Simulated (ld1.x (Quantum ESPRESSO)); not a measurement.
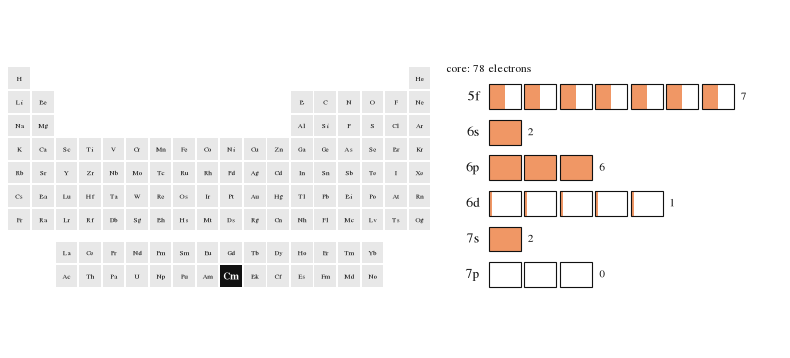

Left, the place of curium in the periodic table; right, the valence shells of the reference configuration: a box for each of the 2l + 1 orbitals, shaded by the share of the shell that is filled, with the electron count at the right.

Run report: Cm, pseudopotential generation (part 1 of 2)

Curium (Cm, Z = 96), core [Xe] 4f14 5d10, reference valence 5f7 6s2 6p6 6d1 7s2 7p0, valence charge 18. Computed at this level: PAW potential, PBE, scalar-relativistic, made with ld1.x (Quantum ESPRESSO) 7.5.

### Summary

- outcome: generated, but the overlap operator is not positive, so unusable
- largest excitation error: +166 meV (all-electron minus pseudo) for 5f6 6s2 6p6 6d0 7s0 7p0, out of 7 test configurations
- lowest eigenvalue of the overlap operator S in a Bessel basis (separate test): -0.093 (p channel); it is negative, so in a basis up to 400 Ry S is not positive definite
- density cutoff estimated by the generator: 252 Ry
- range over which the phases arctan(r u′/u) at the test radius agree within 0.05 rad (a looser test near the poles than one of phase shifts): s: over the whole range computed; p: over the whole range computed; d: up to about 2.5 Ry; f: over the whole range computed
- hardware: 1 CPU thread, shared host
- wall time: 2.9 s

### Notes

The p channel couldn't be tested for ghost states or cutoffs, since the overlap operator isn't positive definite there.

### Input
```
 &input
   title='Cm', zed=96., rel=1, dft='PBE', iswitch=3,
   config='[Rn] 5f7 6d1 7s2 7p0',
   nld=4, rlderiv=3.05, eminld=-6.0, emaxld=5.0, deld=0.02
 /
 &inputp
   pseudotype=3, lpaw=.true., tm=.true., lloc=-1, rcloc=2.30,
   nlcc=.true., new_core_ps=.true., rcore=1.60,
   which_augfun='PSQ', rmatch_augfun_nc=.true.,
   file_pseudopw='Cm.UPF', file_wfcaegen='ae.wfc', file_wfcncgen='nc.wfc', file_beta='beta', file_chi='chi', file_wfcusgen='us.wfc'
 /
8
6S  1  0   2.00   0.00  2.05  2.30  0.0
7S  2  0   2.00   0.00  2.05  2.30  0.0
6P  2  1   6.00   0.00  2.55  2.70  0.0
7P  3  1   0.00   0.00  2.55  2.70  0.0
6D  3  2   1.00   0.00  2.00  2.80  0.0
6D  3  2   0.00   0.20  2.00  2.80  0.0
5F  4  3   7.00   0.00  1.50  1.90  0.0
5F  4  3   0.00   4.70  1.50  1.90  0.0
 &test
   configts(1)='5f7 6s2 6p6 6d1 7s2 7p0'
 /
```

### Input of the test run
```
 &input
   title='Cm', zed=96., rel=1, dft='PBE', iswitch=2,
   config='[Rn] 5f7 6d1 7s2 7p0'
 /
 &test
   file_pseudo='Cm.UPF', nconf=8,
   configts(1)='5f7 6s2 6p6 6d1 7s2 7p0',
   configts(2)='5f7 6s2 6p6 6d1 7s1 7p0',
   configts(3)='5f7 6s2 6p6 6d1 7s0 7p0',
   configts(4)='5f7 6s2 6p6 6d0 7s0 7p0',
   configts(5)='5f6 6s2 6p6 6d0 7s0 7p0',
   configts(6)='5f7 6s2 6p6 6d1 7s1.5 7p0',
   configts(7)='5f7 6s2 6p5 6d1 7s2 7p0',
   configts(8)='5f7 6s2 6p6 6d1 7s0 7p1'
 /
```

Run as:
```bash
ld1.x < Cm.in > Cm.out
```

### Output
```
     Program LD1 v.7.5
     --------------------------- All-electron run ----------------------------

     Cm
     scalar relativistic calculation

     atomic number is 96.00
     dft =PBE   lsd =0 sic =0 latt =0  beta=0.20 tr2=1.0E-14
     Exchange-correlation= PBE
                           (   1   4   3   4   0   0   0)
     mesh =1295 r(mesh) = 100.54967 a.u. xmin = -7.00 dx = 0.01250
     1 Ry =  13.60569312 eV, c = 137.03599908

     n l     nl                  e(Ry)          e(Ha)          e(eV)
     1 0     1S 1( 2.00)     -9480.2851     -4740.1425   -128985.8495
     2 0     2S 1( 2.00)     -1802.1916      -901.0958    -24520.0662
     2 1     2P 1( 6.00)     -1471.7735      -735.8868    -20024.4991
     3 0     3S 1( 2.00)      -461.4382      -230.7191     -6278.1860
     3 1     3P 1( 6.00)      -370.7350      -185.3675     -5044.1065
     4 0     4S 1( 2.00)      -120.7101       -60.3550     -1642.3446
     4 1     4P 1( 6.00)       -91.1636       -45.5818     -1240.3438
     3 2     3D 1(10.00)      -297.6655      -148.8328     -4049.9459
     5 0     5S 1( 2.00)       -27.5122       -13.7561      -374.3226
     5 1     5P 1( 6.00)       -18.1903        -9.0951      -247.4914
     4 2     4D 1(10.00)       -63.3729       -31.6865      -862.2323
     6 0     6S 1( 2.00)        -4.1198        -2.0599       -56.0523
     5 2     5D 1(10.00)        -8.8965        -4.4482      -121.0430
     4 3     4F 1(14.00)       -34.5674       -17.2837      -470.3137
     6 1     6P 1( 6.00)        -1.9073        -0.9536       -25.9496
     5 3     5F 1( 7.00)        -0.4998        -0.2499        -6.7995
     6 2     6D 1( 1.00)        -0.1475        -0.0737        -2.0065
     7 0     7S 1( 2.00)        -0.3327        -0.1663        -4.5265
     7 1     7P 1( 0.00)        -0.0818        -0.0409        -1.1125

     final scf error:  4.9E-15 reached in  34 iterations

     Etot =  -62451.317556 Ry,  -31225.658778 Ha, -849693.461798 eV

     Ekin =   75031.873197 Ry,   37515.936599 Ha, 1020860.641167 eV
     Encl = -159527.234796 Ry,  -79763.617398 Ha,-2170478.601395 eV
     Eh   =   23064.046772 Ry,   11532.023386 Ha,  313802.342558 eV
     Exc  =   -1020.002730 Ry,    -510.001365 Ha,  -13877.844128 eV

     normalization and overlap integrals

     s(1S/1S) =  1.000000  <r> =   0.0128  <r2> =    0.0002  r(max) =   0.0075
     s(2S/2S) =  1.000000  <r> =   0.0536  <r2> =    0.0034  r(max) =   0.0450
     s(2P/2P) =  1.000000  <r> =   0.0506  <r2> =    0.0031  r(max) =   0.0392
     s(3S/3S) =  1.000000  <r> =   0.1385  <r2> =    0.0220  r(max) =   0.1285
     s(3P/3P) =  1.000000  <r> =   0.1439  <r2> =    0.0240  r(max) =   0.1318
     s(4S/4S) =  1.000000  <r> =   0.2986  <r2> =    0.1006  r(max) =   0.2860
     s(4P/4P) =  1.000000  <r> =   0.3237  <r2> =    0.1189  r(max) =   0.3082
     s(3D/3D) =  1.000000  <r> =   0.1312  <r2> =    0.0201  r(max) =   0.1079
     s(5S/5S) =  1.000000  <r> =   0.6128  <r2> =    0.4196  r(max) =   0.5831
     s(5P/5P) =  1.000000  <r> =   0.6923  <r2> =    0.5377  r(max) =   0.6526
     s(4D/4D) =  1.000000  <r> =   0.3351  <r2> =    0.1291  r(max) =   0.3082
     s(6S/6S) =  1.000000  <r> =   1.3433  <r2> =    2.0162  r(max) =   1.2345
     s(5D/5D) =  1.000000  <r> =   0.8043  <r2> =    0.7343  r(max) =   0.7303
     s(4F/4F) =  1.000000  <r> =   0.3275  <r2> =    0.1250  r(max) =   0.2653
     s(6P/6P) =  1.000000  <r> =   1.6819  <r2> =    3.1899  r(max) =   1.4891
     s(5F/5F) =  1.000000  <r> =   1.2305  <r2> =    1.8751  r(max) =   0.9145
     s(6D/6D) =  1.000000  <r> =   3.2064  <r2> =   12.6184  r(max) =   2.2494
     s(7S/7S) =  1.000000  <r> =   3.8264  <r2> =   16.6147  r(max) =   3.2322
     s(7P/7P) =  1.000000  <r> =   5.9891  <r2> =   41.5126  r(max) =   4.8218

     ------------------------ End of All-electron run ------------------------

     --------------------- Generating PAW atomic setup --------------------

      Generating local potential from pseudized AE potential:
      Matching radius rcloc =   2.3000

      Local pseudo, rcloc= 2.306 Estimated cut-off energy=     4.75 Ry

      Computing core charge for nlcc:

       r > 1.61 : true rho core
      Core charge pseudized with two Bessel functions
      Integrated core pseudo-charge :   6.25
      Wfc-us  6S rcutus= 2.306  Estimated cut-off energy=    10.70 Ry
      Wfc-us  7S rcutus= 2.306  Estimated cut-off energy=    21.58 Ry
      Wfc-us  6P rcutus= 2.680  Estimated cut-off energy=    12.00 Ry
      Wfc-us  7P rcutus= 2.680  Estimated cut-off energy=    22.11 Ry
      Wfc-us  6D rcutus= 2.817  Estimated cut-off energy=    14.26 Ry
      Wfc-us  6D rcutus= 2.817  Estimated cut-off energy=    15.32 Ry
      Wfc-us  5F rcutus= 1.888  Estimated cut-off energy=    45.02 Ry
      Wfc-us  5F rcutus= 1.888  Estimated cut-off energy=    41.80 Ry

     Required augmentation: PSQ   radius:    2.800000

     Q pseudized with Bessel functions
     Expected ecutrho=     251.8769 due to l1=  3   l2=  3

     Estimated PAW energy =-1181.139252 Ryd

     The PAW screened D coefficients
     4.62484     3.32037     0.00000     0.00000     0.00000     0.00000
     0.00000     0.00000
     3.32037     1.76986     0.00000     0.00000     0.00000     0.00000
     0.00000     0.00000
     0.00000     0.00000     0.35048     0.69238     0.00000     0.00000
     0.00000     0.00000
     0.00000     0.00000     0.69238     0.29646     0.00000     0.00000
     0.00000     0.00000
     0.00000     0.00000     0.00000     0.00000     0.14370     0.11635
     0.00000     0.00000
     0.00000     0.00000     0.00000     0.00000     0.11635     0.09568
     0.00000     0.00000
     0.00000     0.00000     0.00000     0.00000     0.00000     0.00000
    -2.06777     0.44100
     0.00000     0.00000     0.00000     0.00000     0.00000     0.00000
     0.44100     0.77685

     The PAW descreened D coefficients (US)
     0.62519    -0.32413     0.00000     0.00000     0.00000     0.00000
     0.00000     0.00000
    -0.32413    -0.58456     0.00000     0.00000     0.00000     0.00000
     0.00000     0.00000
     0.00000     0.00000     1.60056    -0.58704     0.00000     0.00000
     0.00000     0.00000
     0.00000     0.00000    -0.58704    -0.61981     0.00000     0.00000
     0.00000     0.00000
     0.00000     0.00000     0.00000     0.00000     0.16403     2.22402
     0.00000     0.00000
     0.00000     0.00000     0.00000     0.00000     2.22402     0.04276
     0.00000     0.00000
     0.00000     0.00000     0.00000     0.00000     0.00000     0.00000
     3.14417     3.47554
     0.00000     0.00000     0.00000     0.00000     0.00000     0.00000
     3.47554     2.28498

     ------------------- End of pseudopotential generation -------------------

     --------------------------- All-electron run ----------------------------

     Cm
     scalar relativistic calculation

     atomic number is 96.00
     dft = SLA  PW   PBX  PBC   lsd =0 sic =0 latt =0  beta=0.20 tr2=1.0E-14
     Exchange-correlation=  SLA  PW   PBX  PBC
                           (   1   4   3   4   0   0   0)
     mesh =1295 r(mesh) = 100.54967 a.u. xmin = -7.00 dx = 0.01250
     1 Ry =  13.60569312 eV, c = 137.03599908

     n l     nl                  e(Ry)          e(Ha)          e(eV)
     1 0     1S 1( 2.00)     -9480.2851     -4740.1425   -128985.8495
     2 0     2S 1( 2.00)     -1802.1916      -901.0958    -24520.0662
     2 1     2P 1( 6.00)     -1471.7735      -735.8868    -20024.4991
     3 0     3S 1( 2.00)      -461.4382      -230.7191     -6278.1860
     3 1     3P 1( 6.00)      -370.7350      -185.3675     -5044.1065
     4 0     4S 1( 2.00)      -120.7101       -60.3550     -1642.3446
     4 1     4P 1( 6.00)       -91.1636       -45.5818     -1240.3438
     3 2     3D 1(10.00)      -297.6655      -148.8328     -4049.9459
     5 0     5S 1( 2.00)       -27.5122       -13.7561      -374.3226
     5 1     5P 1( 6.00)       -18.1903        -9.0951      -247.4914
     4 2     4D 1(10.00)       -63.3729       -31.6865      -862.2323
     6 0     6S 1( 2.00)        -4.1198        -2.0599       -56.0523
     5 2     5D 1(10.00)        -8.8965        -4.4482      -121.0430
     4 3     4F 1(14.00)       -34.5674       -17.2837      -470.3137
     6 1     6P 1( 6.00)        -1.9073        -0.9536       -25.9496
     5 3     5F 1( 7.00)        -0.4998        -0.2499        -6.7995
     6 2     6D 1( 1.00)        -0.1475        -0.0737        -2.0065
     7 0     7S 1( 2.00)        -0.3327        -0.1663        -4.5265
     7 1     7P 1( 0.00)        -0.0818        -0.0409        -1.1125

     final scf error:  4.9E-15 reached in  34 iterations

     Etot =  -62451.317556 Ry,  -31225.658778 Ha, -849693.461798 eV

     Ekin =   75031.873197 Ry,   37515.936599 Ha, 1020860.641167 eV
     Encl = -159527.234796 Ry,  -79763.617398 Ha,-2170478.601395 eV
     Eh   =   23064.046772 Ry,   11532.023386 Ha,  313802.342558 eV
     Exc  =   -1020.002730 Ry,    -510.001365 Ha,  -13877.844128 eV

     normalization and overlap integrals

     s(1S/1S) =  1.000000  <r> =   0.0128  <r2> =    0.0002  r(max) =   0.0075
     s(2S/2S) =  1.000000  <r> =   0.0536  <r2> =    0.0034  r(max) =   0.0450
     s(2P/2P) =  1.000000  <r> =   0.0506  <r2> =    0.0031  r(max) =   0.0392
     s(3S/3S) =  1.000000  <r> =   0.1385  <r2> =    0.0220  r(max) =   0.1285
     s(3P/3P) =  1.000000  <r> =   0.1439  <r2> =    0.0240  r(max) =   0.1318
     s(4S/4S) =  1.000000  <r> =   0.2986  <r2> =    0.1006  r(max) =   0.2860
     s(4P/4P) =  1.000000  <r> =   0.3237  <r2> =    0.1189  r(max) =   0.3082
     s(3D/3D) =  1.000000  <r> =   0.1312  <r2> =    0.0201  r(max) =   0.1079
     s(5S/5S) =  1.000000  <r> =   0.6128  <r2> =    0.4196  r(max) =   0.5831
     s(5P/5P) =  1.000000  <r> =   0.6923  <r2> =    0.5377  r(max) =   0.6526
     s(4D/4D) =  1.000000  <r> =   0.3351  <r2> =    0.1291  r(max) =   0.3082
     s(6S/6S) =  1.000000  <r> =   1.3433  <r2> =    2.0162  r(max) =   1.2345
     s(5D/5D) =  1.000000  <r> =   0.8043  <r2> =    0.7343  r(max) =   0.7303
     s(4F/4F) =  1.000000  <r> =   0.3275  <r2> =    0.1250  r(max) =   0.2653
     s(6P/6P) =  1.000000  <r> =   1.6819  <r2> =    3.1899  r(max) =   1.4891
     s(5F/5F) =  1.000000  <r> =   1.2305  <r2> =    1.8751  r(max) =   0.9145
     s(6D/6D) =  1.000000  <r> =   3.2064  <r2> =   12.6184  r(max) =   2.2494
     s(7S/7S) =  1.000000  <r> =   3.8264  <r2> =   16.6147  r(max) =   3.2322
     s(7P/7P) =  1.000000  <r> =   5.9891  <r2> =   41.5126  r(max) =   4.8218

     ------------------------ End of All-electron run ------------------------

     Computing logarithmic derivative in   3.05543
     Computing logarithmic derivative in   3.05543
     Computing the partial wave expansion
     R is outside the sphere for l=    0 j= 0.00
     R is outside the sphere for l=    0 j= 0.00
     R is outside the sphere for l=    1 j= 0.00
     R is outside the sphere for l=    1 j= 0.00
     R is outside the sphere for l=    2 j= 0.00
     R is outside the sphere for l=    2 j= 0.00
     R is outside the sphere for l=    3 j= 0.00
     R is outside the sphere for l=    3 j= 0.00

     ---------------------- Testing the pseudopotential ----------------------

     Cm
     scalar relativistic calculation

     atomic number is 96.00   valence charge is 18.00
     dft = SLA  PW   PBX  PBC   lsd =0 sic =0 latt =0  beta=0.20 tr2=1.0E-14
     mesh =1295 r(mesh) = 100.54967 xmin = -7.00 dx = 0.01250

     n l     nl             e AE (Ry)        e PS (Ry)    De AE-PS (Ry)
     4 3     5F   1( 7.00)       -0.49976       -0.49972       -0.00003
     1 0     6S   1( 2.00)       -4.11977       -4.11974       -0.00002
     2 1     6P   1( 6.00)       -1.90726       -1.90725       -0.00001
     3 2     6D   1( 1.00)       -0.14747       -0.14747       -0.00000
     2 0     7S   1( 2.00)       -0.33269       -0.33268       -0.00000
     3 1     7P   1( 0.00)       -0.08176       -0.08177        0.00000

     eps = 4.9E-15  iter = 10

     Etot =  -62451.317556 Ry,  -31225.658778 Ha, -849693.461798 eV
     Etotps = -1181.139254 Ry,    -590.569627 Ha,  -16070.218219 eV

     Ekin =     391.784208 Ry,     195.892104 Ha,    5330.495699 eV
     Encl =    -726.552340 Ry,    -363.276170 Ha,   -9885.248174 eV
     Ehrt =     173.631716 Ry,      86.815858 Ha,    2362.379846 eV
     Ecxc =   -1020.002837 Ry,    -510.001419 Ha,  -13877.845591 eV
     (Ecc =      -9.510820 Ry,      -4.755410 Ha,    -129.401297 eV)

     ---------------------- End of pseudopotential test ----------------------
```

### Output of the test run (extracts)
```
     ---------------------- Testing the pseudopotential ----------------------

     Cm
     scalar relativistic calculation

     atomic number is 96.00   valence charge is 18.00
     dft =SLA  PW   PBX  PBC   lsd =0 sic =0 latt =0  beta=0.20 tr2=1.0E-14
     mesh =1295 r(mesh) = 100.54967 xmin = -7.00 dx = 0.01250

     n l     nl             e AE (Ry)        e PS (Ry)    De AE-PS (Ry)
     4 3     5F   1( 7.00)       -0.49976       -0.49972       -0.00003
     1 0     6S   1( 2.00)       -4.11977       -4.11974       -0.00002
     2 1     6P   1( 6.00)       -1.90726       -1.90725       -0.00001
     3 2     6D   1( 1.00)       -0.14747       -0.14747       -0.00000
     2 0     7S   1( 2.00)       -0.33269       -0.33268       -0.00000
     3 1     7P   1( 0.00)       -0.08176       -0.08177        0.00000

     eps = 4.9E-15  iter = 10

     Etot =  -62451.317564 Ry,  -31225.658782 Ha, -849693.461907 eV
     Etotps = -1181.139254 Ry,    -590.569627 Ha,  -16070.218219 eV

     Ekin =     391.784208 Ry,     195.892104 Ha,    5330.495699 eV
     Encl =    -726.552340 Ry,    -363.276170 Ha,   -9885.248174 eV
     Ehrt =     173.631716 Ry,      86.815858 Ha,    2362.379846 eV
     Ecxc =   -1020.002837 Ry,    -510.001419 Ha,  -13877.845591 eV
     (Ecc =      -9.510820 Ry,      -4.755410 Ha,    -129.401297 eV)

     ---------------------- End of pseudopotential test ----------------------

     ---------------------- Testing the pseudopotential ----------------------

     Cm
     scalar relativistic calculation

     atomic number is 96.00   valence charge is 18.00
     dft =SLA  PW   PBX  PBC   lsd =0 sic =0 latt =0  beta=0.20 tr2=1.0E-14
     mesh =1295 r(mesh) = 100.54967 xmin = -7.00 dx = 0.01250

     n l     nl             e AE (Ry)        e PS (Ry)    De AE-PS (Ry)
     4 3     5F   1( 7.00)       -0.97118       -0.97109       -0.00010
     1 0     6S   1( 2.00)       -4.59271       -4.59242       -0.00029
     2 1     6P   1( 6.00)       -2.37968       -2.37927       -0.00041
     3 2     6D   1( 1.00)       -0.57550       -0.57537       -0.00013
     2 0     7S   1( 1.00)       -0.72665       -0.72661       -0.00004
     3 1     7P   1( 0.00)       -0.40269       -0.40257       -0.00012

     eps = 7.6E-15  iter = 16

     Etot =  -62450.792676 Ry,  -31225.396338 Ha, -849686.320443 eV
     Etotps = -1180.614088 Ry,    -590.307044 Ha,  -16063.072975 eV
     dEtot_ae =       0.524888 Ry
     dEtot_ps =       0.525166 Ry,   Delta E=      -0.000278 Ry

     Ekin =     391.011937 Ry,     195.505969 Ha,    5319.988427 eV
     Encl =    -717.377143 Ry,    -358.688572 Ha,   -9760.413267 eV
     Ehrt =     165.444337 Ry,      82.722169 Ha,    2250.984881 eV
     Ecxc =   -1019.693219 Ry,    -509.846609 Ha,  -13873.633015 eV
     (Ecc =      -9.510820 Ry,      -4.755410 Ha,    -129.401297 eV)

     ---------------------- End of pseudopotential test ----------------------

     ---------------------- Testing the pseudopotential ----------------------

     Cm
     scalar relativistic calculation

     atomic number is 96.00   valence charge is 18.00
     dft =SLA  PW   PBX  PBC   lsd =0 sic =0 latt =0  beta=0.20 tr2=1.0E-14
     mesh =1295 r(mesh) = 100.54967 xmin = -7.00 dx = 0.01250

     n l     nl             e AE (Ry)        e PS (Ry)    De AE-PS (Ry)
     4 3     5F   1( 7.00)       -1.51824       -1.51823       -0.00001
     1 0     6S   1( 2.00)       -5.14254       -5.14247       -0.00008
     2 1     6P   1( 6.00)       -2.92535       -2.92517       -0.00018
     3 2     6D   1( 1.00)       -1.06752       -1.06759        0.00007
     2 0     7S   1( 0.00)       -1.16813       -1.16819        0.00006
     3 1     7P   1( 0.00)       -0.77348       -0.77349        0.00001

     eps = 6.5E-15  iter = 13

     Etot =  -62449.849555 Ry,  -31224.924777 Ha, -849673.488621 eV
     Etotps = -1179.670429 Ry,    -589.835215 Ha,  -16050.233848 eV
     dEtot_ae =       1.468009 Ry
     dEtot_ps =       1.468824 Ry,   Delta E=      -0.000815 Ry

     Ekin =     389.886894 Ry,     194.943447 Ha,    5304.681437 eV
     Encl =    -706.630728 Ry,    -353.315364 Ha,   -9614.200840 eV
     Ehrt =     156.428434 Ry,      78.214217 Ha,    2128.317265 eV
     Ecxc =   -1019.355029 Ry,    -509.677515 Ha,  -13869.031711 eV
     (Ecc =      -9.510820 Ry,      -4.755410 Ha,    -129.401297 eV)

     ---------------------- End of pseudopotential test ----------------------

     ---------------------- Testing the pseudopotential ----------------------

     Cm
     scalar relativistic calculation

     atomic number is 96.00   valence charge is 18.00
     dft =SLA  PW   PBX  PBC   lsd =0 sic =0 latt =0  beta=0.20 tr2=1.0E-14
     mesh =1295 r(mesh) = 100.54967 xmin = -7.00 dx = 0.01250

     n l     nl             e AE (Ry)        e PS (Ry)    De AE-PS (Ry)
     4 3     5F   1( 7.00)       -2.25652       -2.25390       -0.00261
     1 0     6S   1( 2.00)       -5.88739       -5.88632       -0.00108
     2 1     6P   1( 6.00)       -3.64947       -3.64931       -0.00017
     3 2     6D   1( 0.00)       -1.69873       -1.69825       -0.00049
     2 0     7S   1( 0.00)       -1.71064       -1.71062       -0.00002
     3 1     7P   1( 0.00)       -1.22140       -1.22186        0.00046

     eps = 2.0E-15  iter = 12

     Etot =  -62448.472429 Ry,  -31224.236214 Ha, -849654.751864 eV
     Etotps = -1178.292793 Ry,    -589.146396 Ha,  -16031.490150 eV
     dEtot_ae =       2.845136 Ry
     dEtot_ps =       2.846461 Ry,   Delta E=      -0.001325 Ry

     Ekin =     389.535194 Ry,     194.767597 Ha,    5299.896313 eV
     Encl =    -693.972069 Ry,    -346.986034 Ha,   -9441.971001 eV
     Ehrt =     144.941952 Ry,      72.470976 Ha,    1972.035714 eV
     Ecxc =   -1018.797870 Ry,    -509.398935 Ha,  -13861.451176 eV
     (Ecc =      -9.510820 Ry,      -4.755410 Ha,    -129.401297 eV)

     ---------------------- End of pseudopotential test ----------------------
```

(Continued in part 2.)
